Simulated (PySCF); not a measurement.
# H₈OSeSi₃: core binding energies at several levels of theory, part 2 of 4

PySCF 2.14.0. Atoms count from 0. Earlier steps stand in the parts before.

### Step 5. Core holes by ΔSCF: PBE0, X2C

Job settings and geometry (Å):

```
{"job": {"kind": "xps", "xc": "PBE0"}, "charge": 0, "multiplicity": 1}
Si    -2.023330     0.785296    -0.147683
O     -1.110426    -0.592590    -0.353737
Si    -0.127053    -1.686170     0.402177
Se     1.520589    -0.622360     1.569760
Si     2.148738     0.679710    -0.205049
H     -2.052069     1.515391    -1.445521
H     -3.412023     0.406989     0.246711
H     -1.423980     1.649596     0.911304
H      0.457708    -2.545753    -0.660606
H     -0.872630    -2.496361     1.407127
H      3.494229     1.226847     0.128673
H      1.193048     1.807116    -0.415531
H      2.213912    -0.144667    -1.447827
```

With the program's defaults for keys left out, this is: delta-SCF UKS PBE0, pcX-2 on the ionised atom, pcseg-1 elsewhere, spin-free X2C.

Output:

```text
ground state, core basis on atom 0 (Si), 177 functions
  cycle   1  E = -3372.85489054  |g| = 6.79e-01
  cycle   2  E = -3372.69018083  |g| = 1.14e+00
  cycle   3  E = -3372.94457615  |g| = 9.77e-02
  cycle   4  E = -3372.94674211  |g| = 4.06e-02
  cycle   5  E = -3372.94731866  |g| = 4.94e-03
  cycle   6  E = -3372.94732576  |g| = 7.85e-04
  cycle   7  E = -3372.94732447  |g| = 2.03e-04
  E(ground) = -3372.95019469 Eh
hole in Si 1s of atom 0
  cycle   1  E = -3304.06282328  |g| = 4.38e+00
  cycle   2  E = -3303.20622459  |g| = 2.21e+00
  cycle   3  E = -3303.80759224  |g| = 1.44e+00
  cycle   4  E = -3305.03852392  |g| = 4.57e-01
  cycle   5  E = -3305.08664020  |g| = 3.39e-01
  cycle   6  E = -3305.13047142  |g| = 3.06e-02
  cycle   7  E = -3305.13095592  |g| = 9.79e-03
  cycle   8  E = -3305.13101867  |g| = 3.47e-03
  cycle   9  E = -3305.13102785  |g| = 5.42e-04
  cycle  10  E = -3305.13102895  |g| = 2.41e-04
  E(ion) = -3305.13390040 Eh   <S^2> = 0.7518   hole on atom = 1.000   binding energy = 1845.375 eV
hole in Si 2p of atom 0
  cycle   1  E = -3368.67548390  |g| = 1.22e+00
  cycle   2  E = -3367.69593578  |g| = 1.36e+00
  cycle   3  E = -3368.78348517  |g| = 5.38e-01
  cycle   4  E = -3368.98122826  |g| = 1.47e-01
  cycle   5  E = -3368.98813121  |g| = 1.35e-01
  cycle   6  E = -3368.99534765  |g| = 2.26e-02
  cycle   7  E = -3368.99559643  |g| = 5.66e-03
  cycle   8  E = -3368.99561533  |g| = 1.65e-03
  cycle   9  E = -3368.99561754  |g| = 3.33e-04
  E(ion) = -3368.99847568 Eh   <S^2> = 0.7522   hole on atom = 1.002   binding energy = 107.532 eV
  2p3/2 = 107.283 eV   2p1/2 = 107.901 eV
ground state, core basis on atom 1 (O), 166 functions
  cycle   1  E = -3372.90910890  |g| = 9.37e-02
  cycle   2  E = -3372.90877291  |g| = 5.66e-02
  cycle   3  E = -3372.90892728  |g| = 5.04e-02
  cycle   4  E = -3372.90937068  |g| = 2.38e-03
  cycle   5  E = -3372.90937473  |g| = 3.93e-04
  E(ground) = -3372.91225778 Eh
hole in O 1s of atom 1
  cycle   1  E = -3352.32730111  |g| = 2.24e+00
  cycle   2  E = -3351.96420004  |g| = 2.12e+00
  cycle   3  E = -3353.11445972  |g| = 3.45e-01
  cycle   4  E = -3353.14445713  |g| = 1.80e-01
  cycle   5  E = -3353.16782859  |g| = 3.11e-02
  cycle   6  E = -3353.16835616  |g| = 3.21e-03
  cycle   7  E = -3353.16836212  |g| = 1.40e-03
  cycle   8  E = -3353.16836297  |g| = 3.64e-04
  E(ion) = -3353.17114119 Eh   <S^2> = 0.7581   hole on atom = 1.000   binding energy = 537.183 eV
ground state, core basis on atom 2 (Si), 177 functions
  cycle   1  E = -3372.94749848  |g| = 2.22e-01
  cycle   2  E = -3372.94600853  |g| = 1.22e-01
  cycle   3  E = -3372.94656689  |g| = 1.06e-01
  cycle   4  E = -3372.94862852  |g| = 9.76e-03
  cycle   5  E = -3372.94864820  |g| = 1.77e-03
  cycle   6  E = -3372.94864967  |g| = 1.52e-04
  E(ground) = -3372.95163485 Eh
hole in Si 1s of atom 2
  cycle   1  E = -3304.04296163  |g| = 4.39e+00
  cycle   2  E = -3303.99308208  |g| = 2.12e+00
  cycle   3  E = -3304.58970112  |g| = 8.73e-01
  cycle   4  E = -3305.06129161  |g| = 3.05e-01
  cycle   5  E = -3305.12310218  |g| = 9.53e-02
  cycle   6  E = -3305.12647497  |g| = 5.65e-02
  cycle   7  E = -3305.12770571  |g| = 8.56e-03
  cycle   8  E = -3305.12774798  |g| = 1.83e-03
  cycle   9  E = -3305.12774997  |g| = 4.70e-04
  E(ion) = -3305.13075350 Eh   <S^2> = 0.7519   hole on atom = 1.000   binding energy = 1845.500 eV
hole in Si 2p of atom 2
  cycle   1  E = -3368.66046575  |g| = 1.23e+00
  cycle   2  E = -3368.42512687  |g| = 1.16e+00
  cycle   3  E = -3368.91726769  |g| = 3.31e-01
  cycle   4  E = -3368.99313230  |g| = 7.89e-02
  cycle   5  E = -3368.99695940  |g| = 3.51e-02
  cycle   6  E = -3368.99751478  |g| = 1.29e-02
  cycle   7  E = -3368.99758166  |g| = 1.77e-03
  cycle   8  E = -3368.99758480  |g| = 6.32e-04
  cycle   9  E = -3368.99758677  |g| = 2.16e-04
  E(ion) = -3369.00059848 Eh   <S^2> = 0.7527   hole on atom = 1.003   binding energy = 107.513 eV
  2p3/2 = 107.349 eV   2p1/2 = 107.969 eV
ground state, core basis on atom 4 (Si), 177 functions
  cycle   1  E = -3372.93974286  |g| = 2.08e-01
  cycle   2  E = -3372.93980011  |g| = 2.82e-02
  cycle   3  E = -3372.93978310  |g| = 2.50e-02
  cycle   4  E = -3372.93990877  |g| = 6.31e-03
  cycle   5  E = -3372.93991389  |g| = 1.16e-03
  cycle   6  E = -3372.93990897  |g| = 1.19e-04
  E(ground) = -3372.94302051 Eh
hole in Si 1s of atom 4
  cycle   1  E = -3304.05626486  |g| = 4.38e+00
  cycle   2  E = -3304.27400024  |g| = 1.99e+00
  cycle   3  E = -3304.78930121  |g| = 7.15e-01
  cycle   4  E = -3305.08333078  |g| = 2.91e-01
  cycle   5  E = -3305.14312052  |g| = 6.29e-02
  cycle   6  E = -3305.14453557  |g| = 4.08e-02
  cycle   7  E = -3305.14518503  |g| = 7.60e-03
  cycle   8  E = -3305.14521644  |g| = 1.54e-03
  cycle   9  E = -3305.14521657  |g| = 3.20e-04
  E(ion) = -3305.14837974 Eh   <S^2> = 0.7521   hole on atom = 1.000   binding energy = 1844.786 eV
hole in Si 2p of atom 4
  cycle   1  E = -3368.66711723  |g| = 1.22e+00
  cycle   2  E = -3368.56103301  |g| = 1.05e+00
  cycle   3  E = -3368.95045756  |g| = 2.69e-01
  cycle   4  E = -3369.00159671  |g| = 7.64e-02
  cycle   5  E = -3369.00525176  |g| = 3.03e-02
  cycle   6  E = -3369.00565624  |g| = 9.06e-03
  cycle   7  E = -3369.00568918  |g| = 1.59e-03
  cycle   8  E = -3369.00569344  |g| = 6.64e-04
  cycle   9  E = -3369.00569237  |g| = 2.11e-04
  E(ion) = -3369.00883972 Eh   <S^2> = 0.7543   hole on atom = 1.002   binding energy = 107.055 eV
  2p3/2 = 106.807 eV   2p1/2 = 107.424 eV
```

Wall time 96 s (1 thread of Arm Neoverse V1, shared host); peak memory 0.81 GiB.

The holes in one table. −ε is the ground-state orbital energy:

```csv
hole,stands for,environment,ΔSCF (eV; 2p as the shell's mean),−ε (eV),⟨S²⟩
Si1s on Si0,Si0,"silicon bonded to O, 3 H",1845.38,1807.4,0.752
Si2p on Si0,Si0,"silicon bonded to O, 3 H",107.49,100.2,0.752
O1s on O1,O1,oxygen bonded to 2 Si,537.18,523.2,0.758
Si1s on Si2,Si2,"silicon bonded to O, Se, 2 H",1845.50,1808.0,0.752
Si2p on Si2,Si2,"silicon bonded to O, Se, 2 H",107.56,100.7,0.753
Si1s on Si4,Si4,"silicon bonded to Se, 3 H",1844.79,1807.4,0.752
Si2p on Si4,Si4,"silicon bonded to Se, 3 H",107.01,100.2,0.754
```

With the spin-orbit splitting: Si0 2p3/2 107.28, 2p1/2 107.90 eV; Si2 2p3/2 107.35, 2p1/2 107.97 eV; Si4 2p3/2 106.81, 2p1/2 107.42 eV. The table gives each 2p level as the mean over the whole 2p shell (two parts 2p3/2, one part 2p1/2), which differs a little from the single hole in the log.

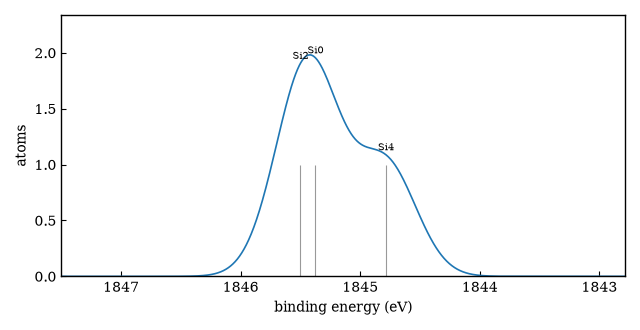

The Si1s photoelectron lines, weighted by the number of atoms. Lines are broadened to a width of 0.60 eV (Gaussian).

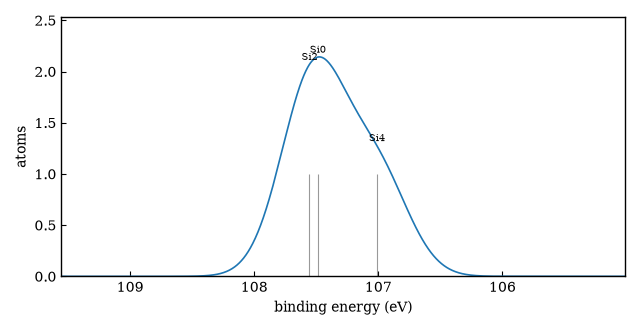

The Si2p photoelectron lines, weighted by the number of atoms. Lines are broadened to a width of 0.60 eV (Gaussian).

### Step 6. Core-electron binding energies: PBE, X2C

The job, as its differences from that of step 5:

```diff
@@ -1,2 +1,2 @@
-{"job": {"kind": "xps", "xc": "PBE0"}, "charge": 0, "multiplicity": 1}
+{"job": {"kind": "xps", "xc": "PBE"}, "charge": 0, "multiplicity": 1}
 Si    -2.023330     0.785296    -0.147683
```

With the program's defaults for keys left out, this is: delta-SCF UKS PBE, pcX-2 on the ionised atom, pcseg-1 elsewhere, spin-free X2C.

Output:

```text
ground state, core basis on atom 0 (Si), 177 functions
  cycle   1  E = -3372.66772819  |g| = 7.88e-01
  cycle   2  E = -3372.02808411  |g| = 1.91e+00
  cycle   3  E = -3372.77964306  |g| = 1.99e-01
  cycle   4  E = -3372.78742942  |g| = 1.13e-01
  cycle   5  E = -3372.79196914  |g| = 1.93e-02
  cycle   6  E = -3372.79210475  |g| = 4.08e-03
  cycle   7  E = -3372.79210906  |g| = 8.72e-04
  cycle   8  E = -3372.79210550  |g| = 1.83e-04
  E(ground) = -3372.79604525 Eh
hole in Si 1s of atom 0
  cycle   1  E = -3303.94115308  |g| = 4.41e+00
  cycle   2  E = -3302.00562213  |g| = 2.79e+00
  cycle   3  E = -3295.75952531  |g| = 2.97e+00
  cycle   4  E = -3304.79307103  |g| = 6.75e-01
  cycle   5  E = -3304.78801105  |g| = 7.60e-01
  cycle   6  E = -3304.99978483  |g| = 1.85e-01
  cycle   7  E = -3305.01897489  |g| = 4.12e-02
  cycle   8  E = -3305.01983847  |g| = 1.97e-02
  cycle   9  E = -3305.02015021  |g| = 5.60e-03
  cycle  10  E = -3305.02016637  |g| = 9.57e-04
  cycle  11  E = -3305.02016695  |g| = 2.88e-04
  E(ion) = -3305.02410942 Eh   <S^2> = 0.7514   hole on atom = 1.000   binding energy = 1844.168 eV
hole in Si 2p of atom 0
  cycle   1  E = -3368.52924902  |g| = 1.23e+00
  cycle   2  E = -3366.88993314  |g| = 1.68e+00
  cycle   3  E = -3368.48868714  |g| = 7.09e-01
  cycle   4  E = -3368.82232095  |g| = 2.38e-01
  cycle   5  E = -3368.82939712  |g| = 2.47e-01
  cycle   6  E = -3368.85258811  |g| = 4.31e-02
  cycle   7  E = -3368.85365486  |g| = 1.44e-02
  cycle   8  E = -3368.85382365  |g| = 3.86e-03
  cycle   9  E = -3368.85382668  |g| = 7.09e-04
  cycle  10  E = -3368.85382651  |g| = 2.82e-04
  E(ion) = -3368.85775308 Eh   <S^2> = 0.7517   hole on atom = 1.002   binding energy = 107.166 eV
  2p3/2 = 106.905 eV   2p1/2 = 107.532 eV
ground state, core basis on atom 1 (O), 166 functions
  cycle   1  E = -3372.75225623  |g| = 1.18e-01
  cycle   2  E = -3372.75067578  |g| = 1.02e-01
  cycle   3  E = -3372.75110193  |g| = 9.41e-02
  cycle   4  E = -3372.75270093  |g| = 7.10e-03
  cycle   5  E = -3372.75271888  |g| = 1.03e-03
  cycle   6  E = -3372.75272079  |g| = 3.33e-04
  E(ground) = -3372.75669047 Eh
hole in O 1s of atom 1
  cycle   1  E = -3352.17915332  |g| = 2.26e+00
  cycle   2  E = -3350.70363986  |g| = 2.67e+00
  cycle   3  E = -3352.75459044  |g| = 6.47e-01
  cycle   4  E = -3352.75465566  |g| = 5.84e-01
  cycle   5  E = -3353.01515269  |g| = 1.13e-01
  cycle   6  E = -3353.02205583  |g| = 2.87e-02
  cycle   7  E = -3353.02254061  |g| = 1.07e-02
  cycle   8  E = -3353.02262701  |g| = 2.06e-03
  cycle   9  E = -3353.02263087  |g| = 4.40e-04
  E(ion) = -3353.02644040 Eh   <S^2> = 0.7565   hole on atom = 1.000   binding energy = 536.887 eV
ground state, core basis on atom 2 (Si), 177 functions
  cycle   1  E = -3372.79179948  |g| = 2.80e-01
  cycle   2  E = -3372.78762483  |g| = 1.77e-01
  cycle   3  E = -3372.78503950  |g| = 2.07e-01
  cycle   4  E = -3372.79303819  |g| = 2.51e-02
  cycle   5  E = -3372.79317646  |g| = 6.46e-03
  cycle   6  E = -3372.79319267  |g| = 7.51e-04
  cycle   7  E = -3372.79319139  |g| = 3.18e-04
  E(ground) = -3372.79725960 Eh
hole in Si 1s of atom 2
  cycle   1  E = -3303.92357541  |g| = 4.42e+00
  cycle   2  E = -3302.41712533  |g| = 2.81e+00
  cycle   3  E = -3301.21334102  |g| = 1.91e+00
  cycle   4  E = -3304.23242260  |g| = 1.15e+00
  cycle   5  E = -3304.91373676  |g| = 4.76e-01
  cycle   6  E = -3304.97450250  |g| = 2.91e-01
  cycle   7  E = -3305.01612343  |g| = 5.85e-02
  cycle   8  E = -3305.01869075  |g| = 1.08e-02
  cycle   9  E = -3305.01875778  |g| = 4.57e-03
  cycle  10  E = -3305.01877122  |g| = 1.06e-03
  cycle  11  E = -3305.01876845  |g| = 4.25e-04
  E(ion) = -3305.02286892 Eh   <S^2> = 0.7515   hole on atom = 1.000   binding energy = 1844.235 eV
hole in Si 2p of atom 2
  cycle   1  E = -3368.51682863  |g| = 1.24e+00
  cycle   2  E = -3367.33924728  |g| = 1.76e+00
  cycle   3  E = -3368.61509764  |g| = 5.53e-01
  cycle   4  E = -3368.82189761  |g| = 2.41e-01
  cycle   5  E = -3368.84285532  |g| = 1.87e-01
  cycle   6  E = -3368.85725863  |g| = 3.89e-02
  cycle   7  E = -3368.85798840  |g| = 9.86e-03
  cycle   8  E = -3368.85805682  |g| = 3.44e-03
  cycle   9  E = -3368.85806429  |g| = 6.59e-04
  cycle  10  E = -3368.85806464  |g| = 1.48e-04
  E(ion) = -3368.86217693 Eh   <S^2> = 0.7517   hole on atom = 1.002   binding energy = 107.079 eV
  2p3/2 = 106.920 eV   2p1/2 = 107.548 eV
ground state, core basis on atom 4 (Si), 177 functions
  cycle   1  E = -3372.78452297  |g| = 2.68e-01
  cycle   2  E = -3372.78440286  |g| = 5.06e-02
  cycle   3  E = -3372.78399172  |g| = 5.81e-02
  cycle   4  E = -3372.78480302  |g| = 1.42e-02
  cycle   5  E = -3372.78484890  |g| = 3.82e-03
  cycle   6  E = -3372.78485102  |g| = 7.16e-04
  cycle   7  E = -3372.78485060  |g| = 1.35e-04
  E(ground) = -3372.78908174 Eh
hole in Si 1s of atom 4
  cycle   1  E = -3303.93593495  |g| = 4.42e+00
  cycle   2  E = -3301.77710164  |g| = 2.90e+00
  cycle   3  E = -3296.62769126  |g| = 2.30e+00
  cycle   4  E = -3300.46083750  |g| = 1.77e+00
  cycle   5  E = -3304.80674764  |g| = 6.21e-01
  cycle   6  E = -3304.81091827  |g| = 5.72e-01
  cycle   7  E = -3305.02560806  |g| = 1.08e-01
  cycle   8  E = -3305.03056821  |g| = 6.90e-02
  cycle   9  E = -3305.03373276  |g| = 2.35e-02
  cycle  10  E = -3305.03405122  |g| = 8.66e-03
  cycle  11  E = -3305.03410744  |g| = 2.48e-03
  cycle  12  E = -3305.03411062  |g| = 5.38e-04
  cycle  13  E = -3305.03410946  |g| = 1.47e-04
  E(ion) = -3305.03841818 Eh   <S^2> = 0.7516   hole on atom = 1.000   binding energy = 1843.589 eV
hole in Si 2p of atom 4
  cycle   1  E = -3368.52229106  |g| = 1.23e+00
  cycle   2  E = -3367.10142642  |g| = 1.79e+00
  cycle   3  E = -3368.65194712  |g| = 5.37e-01
  cycle   4  E = -3368.82604890  |g| = 2.89e-01
  cycle   5  E = -3368.85056895  |g| = 1.63e-01
  cycle   6  E = -3368.86292850  |g| = 4.49e-02
  cycle   7  E = -3368.86413025  |g| = 9.97e-03
  cycle   8  E = -3368.86419658  |g| = 3.92e-03
  cycle   9  E = -3368.86420599  |g| = 1.04e-03
  cycle  10  E = -3368.86420539  |g| = 2.99e-04
  E(ion) = -3368.86849548 Eh   <S^2> = 0.7525   hole on atom = 1.002   binding energy = 106.685 eV
  2p3/2 = 106.426 eV   2p1/2 = 107.052 eV
```

It took 40 s on 1 thread of Arm Neoverse V1, shared host; peak memory 0.64 GiB.

Binding energies by hole, beside the orbital energy of the ground state; the difference holds orbital relaxation and, for a density functional, its self-interaction error:

```csv
hole,stands for,environment,ΔSCF (eV; 2p as the shell's mean),−ε (eV),⟨S²⟩
Si1s on Si0,Si0,"silicon bonded to O, 3 H",1844.17,1784.2,0.751
Si2p on Si0,Si0,"silicon bonded to O, 3 H",107.11,94.7,0.752
O1s on O1,O1,oxygen bonded to 2 Si,536.89,510.8,0.757
Si1s on Si2,Si2,"silicon bonded to O, Se, 2 H",1844.24,1784.7,0.751
Si2p on Si2,Si2,"silicon bonded to O, Se, 2 H",107.13,95.2,0.752
Si1s on Si4,Si4,"silicon bonded to Se, 3 H",1843.59,1784.2,0.752
Si2p on Si4,Si4,"silicon bonded to Se, 3 H",106.63,94.7,0.752
```

With the spin-orbit splitting: Si0 2p3/2 106.91, 2p1/2 107.53 eV; Si2 2p3/2 106.92, 2p1/2 107.55 eV; Si4 2p3/2 106.43, 2p1/2 107.05 eV. The table gives each 2p level as the mean over the whole 2p shell (two parts 2p3/2, one part 2p1/2), which differs a little from the single hole in the log.

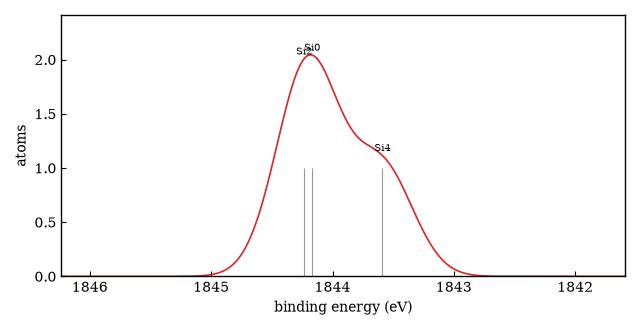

The Si1s photoelectron lines, weighted by the number of atoms. Lines are broadened to a width of 0.60 eV (Gaussian).

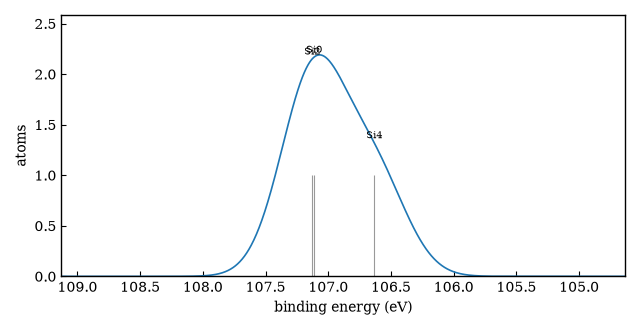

The Si2p photoelectron lines, weighted by the number of atoms. Lines are broadened to a width of 0.60 eV (Gaussian).

[end of part 2 of 4]
